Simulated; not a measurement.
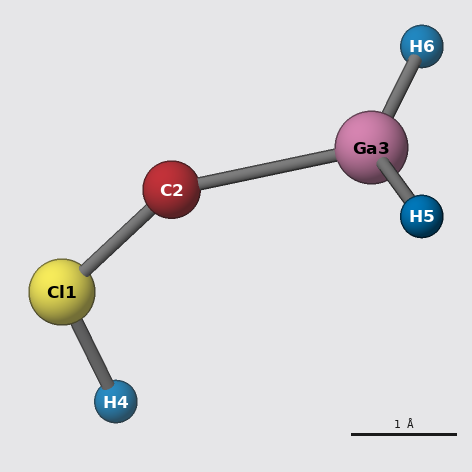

The species has charge +1 and is a spin singlet. The computed structure is the end point of a PBE0-D4/def2-TZVP optimisation. No frequency run is at hand to confirm it as a minimum.

What are the angles C2–Cl1–H4, Cl1–C2–Ga3, C2–Ga3–H5, H5–Ga3–H6?

```tsv
angle	degrees
C2–Cl1–H4	116.3
Cl1–C2–Ga3	145.8
C2–Ga3–H5	109.4
H5–Ga3–H6	140.8
```

Cost: the PBE0-D4/def2-TZVP run behind this (6 atoms in its input) took 26 s (wall time) on 2 threads of Arm Neoverse V1. The host was shared, and the program was a development build.
